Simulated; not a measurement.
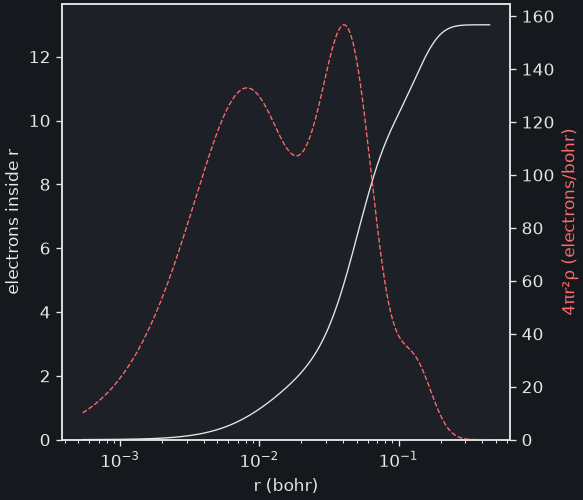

Np⁸⁰⁺ (Z = 93, 13 electrons); electrons: [Ne] 3s2 3p1 (high spin). The calculation used the in-house radial solver at this level: scalar-relativistic Kohn-Sham, r2SCAN, spin-polarised, spherical densities, finite nucleus.

The plot shows the number of electrons inside radius r (solid) and the radial density 4πr²ρ (dashed).

Describe it and give its main numbers.

Answer. The count levels off at 13 electrons. Half of them lie within 0.0511 bohr, 90 % within 0.144 bohr and 99 % within 0.225 bohr. The radial density has a minimum at 0.0185 bohr, where the count stands at 1.9; this parts the shells that the density resolves.

Run time: the run behind this took 0.15 s on one thread (processor not recorded).
